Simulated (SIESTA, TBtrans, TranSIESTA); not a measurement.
# two Ag(100) faces with their outer planes 3.7 Å apart: electron transport, part 2 of 5

How does two Ag(100) faces with their outer planes 3.7 Å apart carry current as the voltage rises? The current runs along the third cell vector; the first and last atoms are layers of the leads.

SIESTA 5.4.2, TranSIESTA 5.4.2 and TBtrans 5.4.2; PBEsol, numerical atomic orbitals (DZP), PseudoDojo norm-conserving files converted to PSML; Green functions with half-infinite leads (the session's first sound run).

So far. Step 2 (The electrode): SIESTA lists orbital radii in bohr. The longest on the lead's atoms, 6.83 bohr, is 3.61 Å, so two such orbitals overlap up to 7.23 Å; the nearest atoms of layers two apart are 10.58 Å apart. The projectors of the pseudopotentials let the Hamiltonian reach a little farther than the overlap.

### 3. The junction at zero bias

This step: PBEsol, numerical atomic orbitals (DZP), PseudoDojo norm-conserving files converted to PSML; open system by non-equilibrium Green functions (TranSIESTA 5.4.2).

The scattering region is made self-consistent with the leads attached; the density comes from a contour in the complex plane, and the charge is free to flow in or out.

File DEV.fdf:

```
SystemLabel DEV
NumberOfAtoms 12
NumberOfSpecies 1
%block ChemicalSpeciesLabel
  1 47 Ag
%endblock ChemicalSpeciesLabel
LatticeConstant 1.0 Ang
%block LatticeVectors
  2.934493 0.000000 0.000000
  0.000000 2.934493 0.000000
  0.000000 0.000000 26.525000
%endblock LatticeVectors
AtomicCoordinatesFormat Ang
%block AtomicCoordinatesAndAtomicSpecies
  0.000000 0.000000 1.037500 1
  1.467247 1.467247 3.112500 1
  0.000000 0.000000 5.187500 1
  1.467247 1.467247 7.262500 1
  0.000000 0.000000 9.337500 1
  1.467247 1.467247 11.412500 1
  0.000000 0.000000 15.112500 1
  1.467247 1.467247 17.187500 1
  0.000000 0.000000 19.262500 1
  1.467247 1.467247 21.337500 1
  0.000000 0.000000 23.412500 1
  1.467247 1.467247 25.487500 1
%endblock AtomicCoordinatesAndAtomicSpecies
XC.Functional GGA
XC.Authors PBEsol
PAO.BasisSize DZP
PAO.EnergyShift 0.01 Ry
PAO.SplitNorm 0.15
Mesh.Cutoff 300 Ry
ElectronicTemperature 300 K
Spin non-polarized
MaxSCFIterations 200
SCF.MustConverge true
SCF.DM.Tolerance 0.002
SCF.H.Tolerance 0.03 eV
TS.SCF.DM.Tolerance 0.0001
TS.SCF.H.Tolerance 2.205e-04 Ry
SCF.Mixer.Method Pulay
SCF.Mixer.Weight 0.05
SCF.Mixer.History 10
WriteMullikenPop 1
%block kgrid.MonkhorstPack
  10 0 0 0.0
  0 10 0 0.0
  0 0 2 0.0
%endblock kgrid.MonkhorstPack
%block TS.Elecs
  Left
  Right
%endblock TS.Elecs
%block TS.Elec.Left
  HS ELEC.TSHS
  DM-init bulk
  chemical-potential Left
  semi-inf-direction -A3
  electrode-position 1
  bulk true
  Eta 0.0001 eV
  Out-of-core true
  tbt.Out-of-core false
%endblock TS.Elec.Left
%block TS.Elec.Right
  HS ELEC.TSHS
  DM-init bulk
  chemical-potential Right
  semi-inf-direction +A3
  electrode-position end -1
  bulk true
  Eta 0.0001 eV
  Out-of-core true
  tbt.Out-of-core false
%endblock TS.Elec.Right
%block TS.ChemPots
  Left
  Right
%endblock TS.ChemPots
%block TS.ChemPot.Left
  mu V/2
  contour.eq
    begin
      C-Left
      T-Left
    end
%endblock TS.ChemPot.Left
%block TS.Contour.C-Left
  part circle
  from -110.0 eV + V/2 to -10 kT + V/2
  points 40
  method g-legendre
%endblock TS.Contour.C-Left
%block TS.Contour.T-Left
  part tail
  from prev to inf
  points 10
  method g-fermi
%endblock TS.Contour.T-Left
%block TS.ChemPot.Right
  mu -V/2
  contour.eq
    begin
      C-Right
      T-Right
    end
%endblock TS.ChemPot.Right
%block TS.Contour.C-Right
  part circle
  from -110.0 eV - V/2 to -10 kT - V/2
  points 40
  method g-legendre
%endblock TS.Contour.C-Right
%block TS.Contour.T-Right
  part tail
  from prev to inf
  points 10
  method g-fermi
%endblock TS.Contour.T-Right
TS.Elecs.Neglect.Principal true
TS.Contours.Eq.Pole 2.5 eV
%block TS.Contours.nEq
  neq
%endblock TS.Contours.nEq
%block TS.Contour.nEq.neq
  part line
  from -|V|/2 - 5 kT to |V|/2 + 5 kT
  delta 0.02 eV
  method mid-rule
%endblock TS.Contour.nEq.neq
Diag.ParallelOverK true
SaveElectrostaticPotential true
DM.UseSaveDM true
SolutionMethod transiesta
TS.Voltage 0 eV
TS.SCF.dQ.Converge false
TS.Contours.nEq.Eta 0.005 eV
```

Launch:

```
$ OMP_NUM_THREADS=1 mpirun -n 8 siesta DEV.fdf > main.scf0.out
```

The program printed:

```text
[set-up: chosen lines alone; mixer, timer, moment and ruler lines and repeats of a warning are left out throughout]
                           *  WELCOME TO SIESTA  *
reinit: Reading from file DEV.fdf
reinit: System Label: DEV
Semicore shell(s) with  8 electrons included in the valence for Ag
# WARNING: This information might be incomplete!
siesta: System type = bulk
initatomlists: Number of atoms, orbitals, and projectors:     12   228   216
redata: Spin configuration                          = none
redata: Mesh Cutoff                                 =   300.0000 Ry
redata: Max. number of SCF Iter                     =      200
Total number of electrons:   228.000000
siesta: k-grid: Number of k-points = 116
Electrode: Left has very few k-points in the semi-infinite direction, at least 20 is recommended.
ts: Voltage                                         =    0.0000 Volts
ts: Electronic temperature                          =  300.000000 K
ts: Solution method                                 =    BTD
ts:           >> Electrodes <<
ts: >> Left
ts:   Semi-infinite direction for electrode         = negative wrt. E3
ts:   Chemical shift                                =    0.000000 eV
ts:   Electronic temperature                        =  300.000000 K
ts:   Bulk H, S in electrode region                 =    T
ts: >> Right
ts:   Semi-infinite direction for electrode         = positive wrt. E3
ts:   Chemical shift                                =    0.000000 eV
ts:   Electronic temperature                        =  300.000000 K
ts:   Bulk H, S in electrode region                 =    T
ts:            >> Residual contour <<
ts:    Number of poles                              =   16
ts:          >> Equilibrium contour <<
 Left principal cell is perfect!
 Right principal cell is perfect!
Attempting to read DM, EDM from TSDE file... Failed...
Attempting to read DM from file... Failed...
transiesta: Initialization run using siesta
InitMesh: MESH = 32 x 32 x 288 = 294912
InitMesh: Mesh cutoff (required, used) =   300.000   325.819 Ry
[...]
iscf     Eharris(eV)        E_KS(eV)     FreeEng(eV)     dDmax    Ef(eV) dHmax(eV)
   scf:    1   -50351.650447   -50495.785713   -50495.796955  1.874758 -0.521186 34.080493
   scf:    2   -50421.538695   -50491.499344   -50491.510349  0.362107 -0.144969 92.718997
   scf:    3   -50534.978813   -50517.356428   -50517.363945  0.059666 -0.626448 50.186795
   scf:    4   -50563.745189   -50546.799848   -50546.808632  0.396413 -1.723772  8.718454
   scf:    5   -50569.945051   -50563.167535   -50563.175754  0.557770 -2.534254 13.858673
   scf:    6   -50562.531209   -50563.947134   -50563.955976  0.104455 -2.959080  8.526081
   scf:    7   -50564.540698   -50564.319968   -50564.327953  0.009753 -2.925346  3.443726
   scf:    8   -50563.743191   -50564.241140   -50564.249154  0.016531 -2.874855  5.348992
   scf:    9   -50564.449347   -50564.367256   -50564.375263  0.004520 -2.901409  2.558784
   scf:   10   -50564.331983   -50564.391793   -50564.399820  0.006931 -2.939292  1.496410
   scf:   11   -50564.375316   -50564.399833   -50564.407920  0.007614 -2.920436  1.174313
   scf:   12   -50564.405982   -50564.403586   -50564.411787  0.004296 -2.926257  0.711831
   scf:   13   -50564.397975   -50564.404994   -50564.413160  0.010622 -2.958903  0.473439
   scf:   14   -50564.404316   -50564.404675   -50564.412833  0.000995 -2.959843  0.463935
   scf:   15   -50564.402124   -50564.405813   -50564.414031  0.004418 -2.960734  0.484746
   scf:   16   -50564.407184   -50564.406799   -50564.415063  0.001178 -2.963149  0.150568
   scf:   17   -50564.406949   -50564.406925   -50564.415173  0.001096 -2.968386  0.056200
   scf:   18   -50564.406916   -50564.406932   -50564.415195  0.000131 -2.967931  0.004961
SCF Convergence by DM+H criterion
max |DM_out - DM_in|         :     0.0001312008
max |H_out - H_in|      (eV) :     0.0049611635
SCF cycle converged after 18 iterations
[...]
*  WELCOME TO TRANSIESTA  *
[...]
transiesta: Initializing bulk DM in electrodes.
[...]
transiesta: Charge distribution, target =    228.00000
Total charge                  [Q]  :    227.96356
Device                        [D]  :     75.65855
Left                          [E1] :    75.63547
Left                 / device [C1] :     0.33477
Right                         [E2] :    75.63547
Right                / device [C2] :     0.33477
Other                         [O]  :      0.36453
Excess charge                [dQ]  : -3.64450E-02
ts-q:         D        E1        C1        E2        C2         dQ
ts-q:    75.677    75.635     0.390    75.635     0.389  0.915E-01
[...]
iscf     Eharris(eV)        E_KS(eV)     FreeEng(eV)     dDmax    Ef(eV) dHmax(eV)
ts-scf:    1   -61607.245539   -61605.571449   -61605.571449  0.022167 -2.967931  1.864214
ts-q:    75.599    75.635     0.087    75.635     0.087 -0.592E+00
ts-scf:    2   -61576.468723   -61594.887200   -61594.887200  0.128108 -2.967931 13.607219
ts-q:    75.667    75.635     0.359    75.635     0.359  0.203E-01
ts-scf:    3   -61612.890277   -61604.572008   -61604.572008  0.116149 -2.967931  0.384017
ts-q:    75.668    75.635     0.347    75.635     0.349 -0.337E-03
ts-scf:    4   -61603.942055   -61604.263873   -61604.263873  0.004632 -2.967931  0.095118
ts-q:    75.668    75.635     0.349    75.635     0.348  0.333E-03
ts-scf:    5   -61604.287649   -61604.275615   -61604.275615  0.000495 -2.967931  0.051721
ts-q:    75.675    75.635     0.354    75.635     0.354  0.187E-01
ts-scf:    6   -61604.914383   -61604.592982   -61604.592982  0.004555 -2.967931  0.405343
ts-q:    75.669    75.635     0.335    75.635     0.335 -0.253E-01
ts-scf:    7   -61603.214162   -61603.927147   -61603.927147  0.007624 -2.967931  0.530752
ts-q:    75.672    75.635     0.347    75.635     0.347  0.219E-02
ts-scf:    8   -61604.913182   -61604.414540   -61604.414540  0.004637 -2.967931  0.046995
ts-q:    75.672    75.635     0.344    75.635     0.344 -0.364E-02
ts-scf:    9   -61604.192290   -61604.305247   -61604.305247  0.001147 -2.967931  0.074964
mix: Pulay -- inversion failed, > SVD [rank/size] 6 / 8
ts-q:    75.671    75.635     0.347    75.635     0.347  0.160E-02
ts-scf:   10   -61604.472393   -61604.387450   -61604.387450  0.001200 -2.967931  0.032069
ts-q:    75.671    75.635     0.347    75.635     0.347  0.975E-04
ts-scf:   11   -61604.340590   -61604.364449   -61604.364449  0.000257 -2.967931  0.000814
ts-q:    75.671    75.635     0.347    75.635     0.347  0.123E-03
ts-scf:   12   -61604.365129   -61604.364782   -61604.364782  0.000010 -2.967931  0.000334
SCF Convergence by DM+H criterion
max |DM_out - DM_in|         :     0.0000097362
max |H_out - H_in|      (eV) :     0.0003342357
     Q(TS) - Q(dev)          :     0.0001230634
SCF cycle converged after 12 iterations
[...]
siesta: E_KS(eV) =           -50564.2650
[...]
Max    0.146077    constrained
[...]
Max    0.146077    constrained
[...]
transiesta: Charge distribution, target =    228.00000
Total charge                  [Q]  :    228.00012
Device                        [D]  :     75.67111
Left                          [E1] :    75.63547
Left                 / device [C1] :     0.34677
Right                         [E2] :    75.63547
Right                / device [C2] :     0.34677
Other                         [O]  :      0.36453
Excess charge                [dQ]  :  1.23063E-04
[...]
siesta: Final energy (eV):
siesta:  Band Struct. =   -7394.887837
siesta:       Kinetic =   17261.598192
siesta:       Hartree =   16564.252122
siesta:         Edftu =       0.000000
siesta:       Eso     =       0.000000
siesta:    Ext. field =       0.000000
siesta:         Exch. =   -7052.188444
siesta:         Corr. =    -450.766156
siesta:     Bulk bias =       0.000000
siesta:   Exch.-corr. =   -7502.954599
siesta:  Ion-electron =  -51480.012863
siesta:       Ion-ion =  -25407.147876
siesta:       Ekinion =       0.000000
siesta: D3 dispersion =       0.000000
siesta:         Total =  -50564.265025
ts:         E-dN  =       0.000000
ts:     Band Stru =   -2453.798057
ts:       Kinetic =    5761.393539
ts:      Ion-elec =  -51019.907967
ts:         Total =  -61604.364782
siesta:         Fermi =      -2.967931
siesta: Atomic forces (eV/Ang):
siesta:      1    0.000001    0.000001   -0.006067
siesta:      2   -0.000002   -0.000002    0.002601
siesta:      3    0.000001    0.000001    0.006605
siesta:      4   -0.000001   -0.000001    0.071722
siesta:      5    0.000001    0.000001    0.146073
siesta:      6   -0.000001   -0.000001   -0.108908
siesta:      7    0.000000    0.000000    0.108909
siesta:      8   -0.000002   -0.000002   -0.146077
siesta:      9    0.000001    0.000001   -0.071725
siesta:     10   -0.000002   -0.000002   -0.006599
siesta:     11    0.000001    0.000001   -0.002599
siesta:     12   -0.000002   -0.000002    0.006069
siesta: ----------------------------------------
siesta:    Tot   -0.000003   -0.000003    0.000004
[...]
WARNING: BASIS_ENTHALPY and BASIS_HARRIS_ENTHALPY files are deprecated. They will be removed in future releases.
[...]
Mulliken Atomic Populations:
Atom #   charge [q] valence [e]  Species
     1    -0.000000   19.000000  Ag
     2     0.000000   19.000000  Ag
     3    -0.000104   19.000104  Ag
     4     0.008983   18.991017  Ag
     5    -0.097191   19.097191  Ag
     6     0.088252   18.911748  Ag
     7     0.088250   18.911750  Ag
     8    -0.097192   19.097192  Ag
     9     0.008983   18.991017  Ag
    10    -0.000104   19.000104  Ag
    11    -0.000000   19.000000  Ag
    12     0.000000   19.000000  Ag
--------------------
 Total    -0.000123
[...]
Job completed
Job completed
```

Wall time 61 s (8 MPI ranks of Arm Neoverse V2, shared host); peak memory 1.4 GiB.

This step gave:

```yaml
orbitals: 228
excess_charge_of_the_open_region: 1.23e-4 e
```

The potential energy less E_F, planar mean oscillates, so the rows of the table below give means over windows of 2.12 Å about each position, cut where the curve ends. Its maxima inside the range that stand out by 2 % of the span (Å: eV): 2.1: -0.309, 4.1: -0.268, 6.3: -0.298, 8.3: -0.279, 10.4: -0.315, 13.3: 4.12, 16.1: -0.314, 18.2: -0.279, 20.3: -0.298, 22.4: -0.268, 24.4: -0.309. Its minima: 1.0: -23.6, 3.1: -23.6, 5.2: -23.6, 7.3: -23.6, 9.3: -23.6, 11.4: -23.7, 15.1: -23.7, 17.2: -23.6, 19.2: -23.6, 21.4: -23.6, 23.4: -23.6, 25.5: -23.6.

Electrostatic, planar mean. Potential energy less E_F, planar mean against z; means over each step:

```
z (Å)  potential energy less E_F, planar mean (eV)
 1.06                                        -9.79
 3.18                                        -9.79
 5.30                                        -9.80
 7.42                                        -9.80
 9.54                                        -9.85
11.66                                        -9.13
13.78                                        0.423
15.90                                        -10.2
18.02                                        -10.2
20.14                                        -10.2
22.26                                        -10.3
24.38                                        -10.3
```

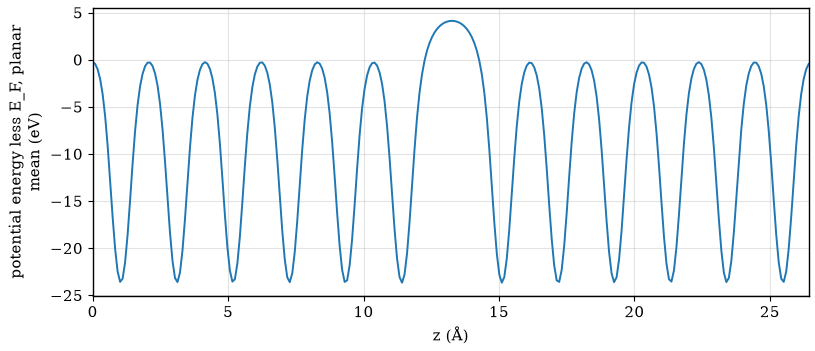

Potential energy less E_F, planar mean, plotted against z.

The open region is not held to a fixed charge; it ends 1.2e-4 electron over neutrality, which is small.

### 4. T(E) at 0 V

This step: PBEsol, numerical atomic orbitals (DZP), PseudoDojo norm-conserving files converted to PSML; open system by non-equilibrium Green functions (TBtrans 5.4.2).

With the Hamiltonian fixed, the transmission follows on an energy grid along the real axis; no further self-consistency is needed.

File TBT.fdf:

```
TS.Voltage 0 eV
%block TBT.k
  18 0 0 0.0
  0 18 0 0.0
  0 0 1 0.0
%endblock TBT.k
%block TBT.Contour.line
  from -1.02 eV to 1.02 eV
  delta 0.04 eV
  method mid-rule
%endblock TBT.Contour.line
TBT.T.Bulk true
TBT.DOS.Gf true
TBT.T.Eig 0
TBT.Elecs.Eta 0.0001 eV
%include DEV.fdf
```

Launch:

```
$ OMP_NUM_THREADS=1 mpirun -n 8 tbtrans TBT.fdf > main.tbt0.out
```

The program printed:

```text
[set-up: chosen lines alone; mixer, timer, moment and ruler lines and repeats of a warning are left out throughout]
                           *  WELCOME TO TBtrans  *
reinit: Reading from file TBT.fdf
reinit: System Label: DEV
tbt: Number of transport k-points = 164
tbt: Electronic temperature (reference)             =  300.0000 K
tbt: No applied bias
tbt:           >> Electrodes <<
tbt: >> Left
tbt:   Chemical shift                               =    0.000000 eV
tbt:   Electronic temperature                       =  300.000000 K
tbt:   Electrode self-energy imaginary Eta          =  0.1000E-03 eV
tbt: >> Right
tbt:   Chemical shift                               =    0.000000 eV
tbt:   Electronic temperature                       =  300.000000 K
tbt:   Electrode self-energy imaginary Eta          =  0.1000E-03 eV
ts:              >> TBtrans contour <<
 Left principal cell is perfect!
 Right principal cell is perfect!
Region (4): [A]-device
  [ 5 -- 8 ]
  [ 1 -- 4 ]
  [ 5 -- 7 ]
  [ 9 -- 12 ]
  [ 6 -- 8 ]
Region (3): [TRI] device region
tbt: [memory] sum of electrode and sparse: 4.421 MB
tbt: Estimated file size of DEV.TBT.nc: 7.379 MB
[...]
Currents (ensure entire Fermi function window):
Left -> Right, V [V] / I [A]:  0.00000     V /  0.00000     A
Left -> Right, V [V] / P [W]:  0.00000     V /  0.00000     W
```

It took 68 s on 8 MPI ranks; peak memory 0.33 GiB.

This step gave:

- transmission at the Fermi level: 0.3909
- open channels of the lead: 0.9041
- conductance: 0.3909 G₀
- conductance per area: 3.52e14 S/m²
- thermopower: -2.285 μV/K

One spin. Transmission against energy, zero at the Fermi level:

```csv
energy (eV),transmission
-1.000,0.278
-0.800,0.299
-0.600,0.321
-0.400,0.343
-0.200,0.367
0.000,0.391
0.200,0.416
0.400,0.440
0.600,0.461
0.800,0.469
1.000,0.489
```

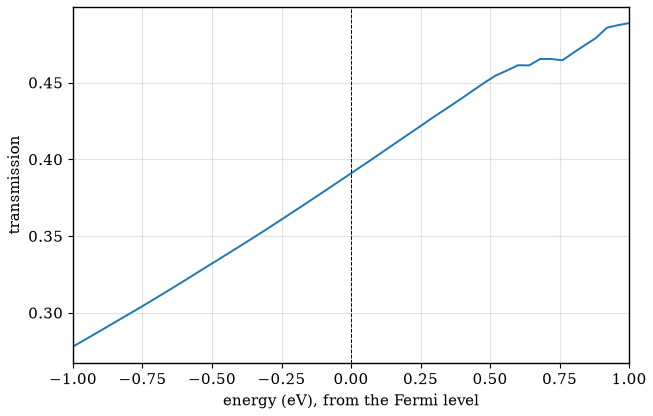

Transmission, plotted against energy.

At the mean Fermi level; k in fractions of b1, b2. Transmission by k, the first 40 of 164 rows:

| k1 | k2 | weight | t |
| --- | --- | --- | --- |
| -0.4444 | 0 | 0.006173 | 0.3442 |
| -0.3889 | 0 | 0.006173 | 0.4475 |
| -0.3333 | 0 | 0.006173 | 0.5292 |
| -0.2778 | 0 | 0.006173 | 0.6233 |
| -0.2222 | 0 | 0.006173 | 0.7278 |
| -0.1667 | 0 | 0.006173 | 0.8326 |
| -0.1111 | 0 | 0.006173 | 0.9207 |
| -0.05556 | 0 | 0.006173 | 0.9725 |
| 0 | 0 | 0.003086 | 0.9866 |
| 0.5 | 0 | 0.003086 | 1.34e-9 |
| -0.4444 | 0.05556 | 0.006173 | 0.3137 |
| -0.3889 | 0.05556 | 0.006173 | 0.4296 |
| -0.3333 | 0.05556 | 0.006173 | 0.5134 |
| -0.2778 | 0.05556 | 0.006173 | 0.6066 |
| -0.2222 | 0.05556 | 0.006173 | 0.7095 |
| -0.1667 | 0.05556 | 0.006173 | 0.813 |
| -0.1111 | 0.05556 | 0.006173 | 0.9012 |
| -0.05556 | 0.05556 | 0.006173 | 0.9559 |
| 0 | 0.05556 | 0.006173 | 0.9725 |
| 0.05556 | 0.05556 | 0.006173 | 0.9559 |
| 0.1111 | 0.05556 | 0.006173 | 0.9012 |
| 0.1667 | 0.05556 | 0.006173 | 0.813 |
| 0.2222 | 0.05556 | 0.006173 | 0.7095 |
| 0.2778 | 0.05556 | 0.006173 | 0.6066 |
| 0.3333 | 0.05556 | 0.006173 | 0.5134 |
| 0.3889 | 0.05556 | 0.006173 | 0.4296 |
| 0.4444 | 0.05556 | 0.006173 | 0.3137 |
| 0.5 | 0.05556 | 0.006173 | 1.46e-9 |
| -0.4444 | 0.1111 | 0.006173 | 0.2477 |
| -0.3889 | 0.1111 | 0.006173 | 0.3811 |
| -0.3333 | 0.1111 | 0.006173 | 0.4695 |
| -0.2778 | 0.1111 | 0.006173 | 0.56 |
| -0.2222 | 0.1111 | 0.006173 | 0.658 |
| -0.1667 | 0.1111 | 0.006173 | 0.7573 |
| -0.1111 | 0.1111 | 0.006173 | 0.8437 |
| -0.05556 | 0.1111 | 0.006173 | 0.9012 |
| 0 | 0.1111 | 0.006173 | 0.9207 |
| 0.05556 | 0.1111 | 0.006173 | 0.9012 |
| 0.1111 | 0.1111 | 0.006173 | 0.8437 |
| 0.1667 | 0.1111 | 0.006173 | 0.7573 |

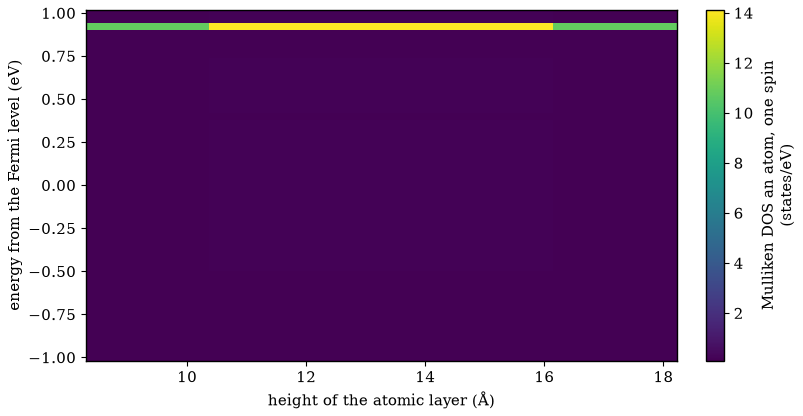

Mulliken DOS an atom, one spin over height of the atomic layer and energy from the Fermi level.

One spin. The open channels of the lead by energy, zero at the Fermi level:

| energy (eV) | open channels of the lead |
| --- | --- |
| -1.000 | 0.793 |
| -0.800 | 0.793 |
| -0.600 | 0.830 |
| -0.400 | 0.867 |
| -0.200 | 0.904 |
| 0.000 | 0.904 |
| 0.200 | 0.929 |
| 0.400 | 0.953 |
| 0.600 | 0.966 |
| 0.800 | 0.966 |
| 1.000 | 1.00 |

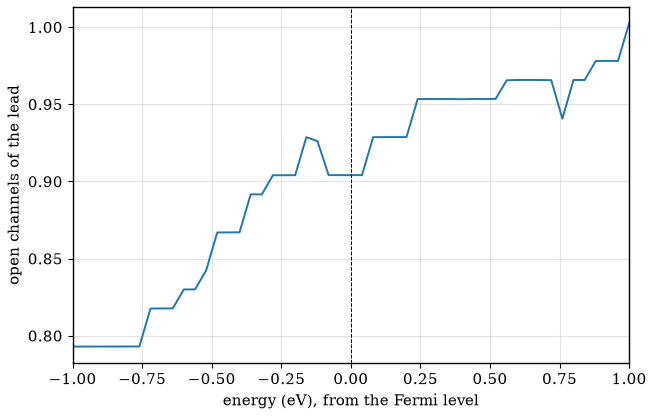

Open channels of the lead, plotted against energy.

The conductance is 0.391 G0. By hand: With G0 = 2e²/h = 77.48 µS, G = 0.391 × 77.48 µS = 30.3 µS, a resistance of 33.0 kΩ a cell. Mott's formula S = −(π²k²T/3e) d ln T/dE has the factor 7.33 µV/K × eV at 300 K; T(−0.05 eV) = 0.3848 and T(+0.05 eV) = 0.3969 give a slope of 0.311 per eV and S ≈ -2.28 µV/K, against -2.29 from the full integral. Per area that is a resistance of 0.00284 Ω µm², or 1.62 fΩ m² once the contact resistance of the lead's 0.9069 channels (thermal mean) is taken off.

[end of part 2 of 5]

[Logs are printed without paths, hosts, clocks, repeated set-up lines and the standing remarks that a program may print on its own settings, such as how far it seeks lower states.]

[Hosts, paths, dates, database ids (printed as entryN), source tags and the programs' standing remarks are cut or masked in the printed files.]

[The hand estimate by Mott's formula is printed only where it lies within 25 % of the full integral.]
